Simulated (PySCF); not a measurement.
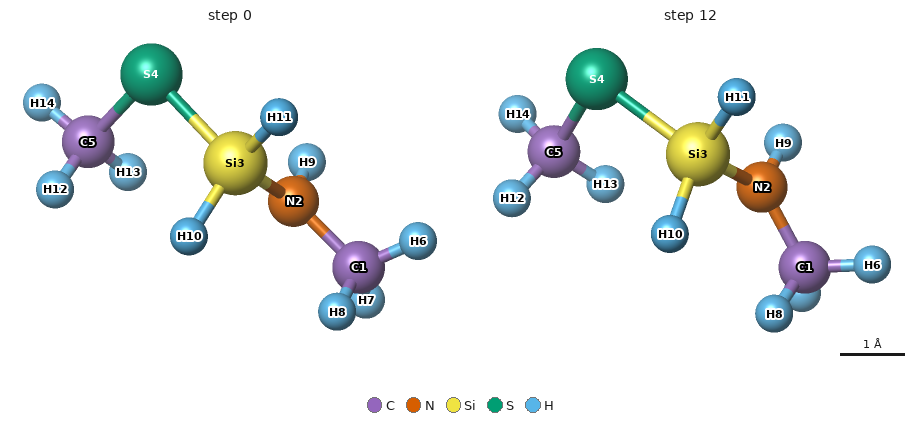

The structure of C2H9NSSi before (left) and after (right) a relaxation, at one scale.

The picture is a ball-and-stick view, seen from a free direction.

The start comes from GFN2-xTB. Its atoms were then displaced at random by about 0.01 Å.

Theory: PBE0-D3(BJ)/def2-SVP geometry optimisation, gas phase in PySCF. 

Q: Describe what moved and what it gained.

A: H9 moves most after the best rigid fit: 0.45 Å. By element the largest moves are H 0.45 Å, N 0.29 Å, S 0.27 Å, C 0.24 Å, Si 0.17 Å. Among the contacts that change: Si3–S4 2.093 → 2.139 Å, Si3–H11 1.453 → 1.497 Å, C5–H13 1.058 → 1.099 Å, C1–H7 1.068 → 1.104 Å. Bond angles that change, for instance: H6–C1–H7 111.2° → 107.6°, C1–N2–H9 110.9° → 114.4°, S4–Si3–H10 110.4° → 113.9°. Among other motions, groups turn about N2–Si3 by about 25°. Over 12 geometry steps the energy falls by 0.218 eV.

The PBE0-D3(BJ)/def2-SVP geometry optimisation behind this (14 atoms in its input) took 2 min (wall time) on one thread of Arm Neoverse N1, with a peak memory of 0.52 GiB. The host was shared with other jobs.
